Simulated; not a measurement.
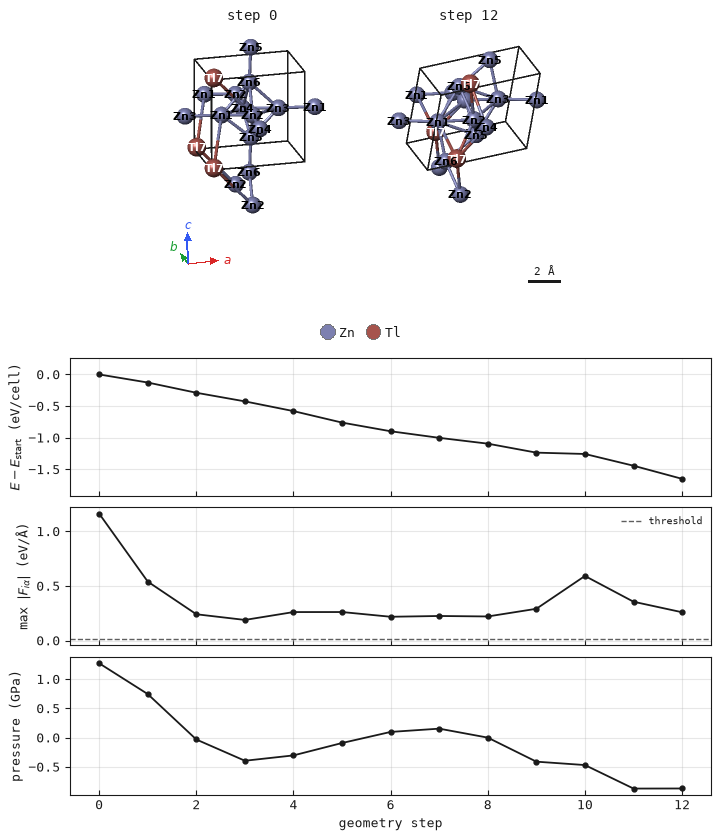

First and last geometry of a relaxation of solid TlZn6 (a generated structure, set up in P1) (coarse preliminary run), with the history of the run. A ball-and-stick model of the cell of the calculation, seen slightly off an axis.

Computed with an electronic-structure code, DFT PBE, scalar-relativistic, plane waves, PAW.

Input file:
```yaml
crystal:
  lattice:
    - [6.0517396536, -0.0490707246, 0.1581547901]
    - [-0.0490707246, 6.0331713366, 0.0158554223]
    - [0.1581547901, 0.0158554223, 5.8927252418]
  atoms:
    - { symbol: Zn, position: [0.1993529225, 0.4996744897, 0.4778207591] }
    - { symbol: Zn, position: [0.4780414268, 0.2017775292, 0.5213595226] }
    - { symbol: Zn, position: [0.8097422968, 0.5091999848, 0.4987324516] }
    - { symbol: Zn, position: [0.4805568328, 0.8009317813, 0.4594089175] }
    - { symbol: Zn, position: [0.5126623896, 0.5019599623, 0.2020388353] }
    - { symbol: Zn, position: [0.4945641098, 0.4880997643, 0.818840321] }
    - { symbol: Tl, position: [0.0250800218, -0.0016435116, 0.0217991929] }
basis:
  ecutwfc: 420
kpoints:
  mp_grid: { grid: [4, 4, 4] }
hamiltonian:
  xc: pbe
scf:
  occupations: { method: gaussian, width: 0.1 }
output:
  forces: true
  stress: true
  eigenvalues: true
relax:
  adjacent_minimum: "off"
  f_tol: 0.015
  max_steps: 120
  cell: { stress_tol: 0.15 }
```

Command:
```bash
dft run input.yaml --threads 1 --pin off --max-ram 2048MiB --backend cpu --events-out ev --progress --plain --runs-dir out
```

Q: What do the curves and the structures tell?

A: The run was cut off at its time limit before the relaxation converged, so the last structure is only a point on the way. The atom that moves furthest relative to the cell is Tl7 (1.79 Å along [3 0 1]). Largest moves by element: Tl 1.79 Å, Zn 1.20 Å. The volume changes by −13.1 %, with a 6.054 → 6.505 Å (+7.4 %), b 6.033 → 6.401 Å (+6.1 %), c 5.895 → 4.898 Å (−16.9 %), α 89.7° → 83.3°, β 87.0° → 68.3°, γ 90.9° → 93.7°. Near-neighbour distances that change, for instance: Zn3–Zn5 4.431 → 2.567 Å, Zn1–Zn6 4.191 → 2.593 Å, Zn4–Tl7 4.381 → 3.027 Å, Zn2–Tl7 4.299 → 2.989 Å. Among the angles between lasting bonds that change: Zn3–Zn6–Zn5 130.2° → 57.2°, Zn1–Zn5–Zn6 126.1° → 58.0°, Zn4–Zn6–Zn5 136.2° → 85.4°. The space group stays P1 (No. 1). The energy falls by 1.650 eV per cell of the calculation in 12 geometry steps. Largest force component: 1.2 eV/Å at the start, 0.26 eV/Å at the end. The pressure goes from 1.27 to −0.87 GPa. The run took 5.3 min on 1 thread of Intel(R) Xeon(R) 6975P-C (Granite Rapids) (shared host), peak memory 0.66 GiB.
